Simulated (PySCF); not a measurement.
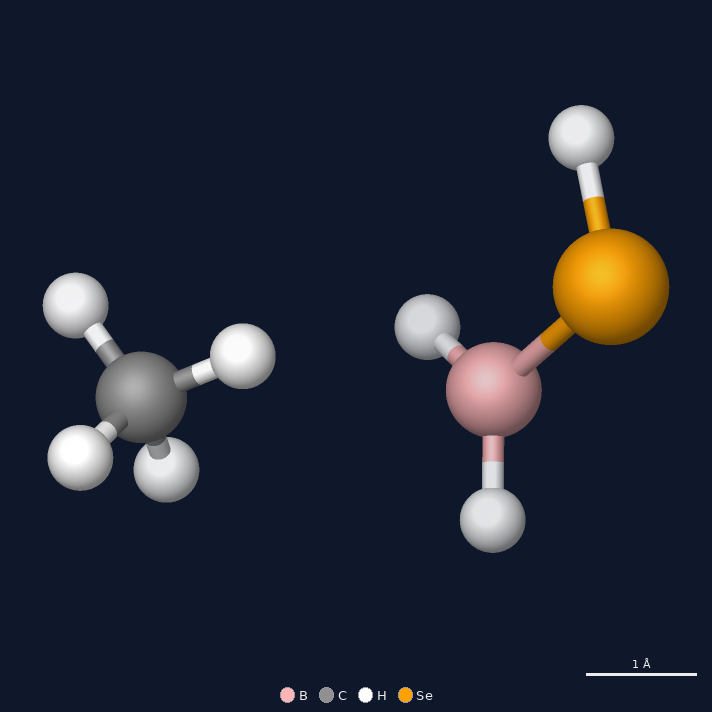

The picture shows a molecular structure as a ball-and-stick model. Every bond is drawn as one stick, whatever its order.

The computed structure is the end point of a PBE0-D4/def2-TZVP optimisation. No frequency run is at hand to confirm it as a minimum.

Question: Which formula does it have?

Answer: CH₇BSe, 10 atoms: 1 carbon, 7 hydrogen, 1 boron and 1 selenium. Judged by distances it falls into 2 fragments: BH3Se, CH4.

Question: How many bonds of each kind are drawn?

Answer: 4 C–H, 2 B–H, 1 Se–H, 1 B–Se. Sticks follow a distance rule.

Question: How many sets of symmetry-equivalent atoms are there?

Answer: 10: 1 B, 1 C, 1 H, 1 H, 1 H, 1 Se, 1 H, 1 H, 1 H, 1 H.

Question: What is the point group of this geometry?

Answer: C1.

Timing: the PBE0-D4/def2-TZVP run behind this (10 atoms in its input) took 4 min of wall time on 4 threads of AMD EPYC 7R43. The host was shared with other jobs, which can slow a run.
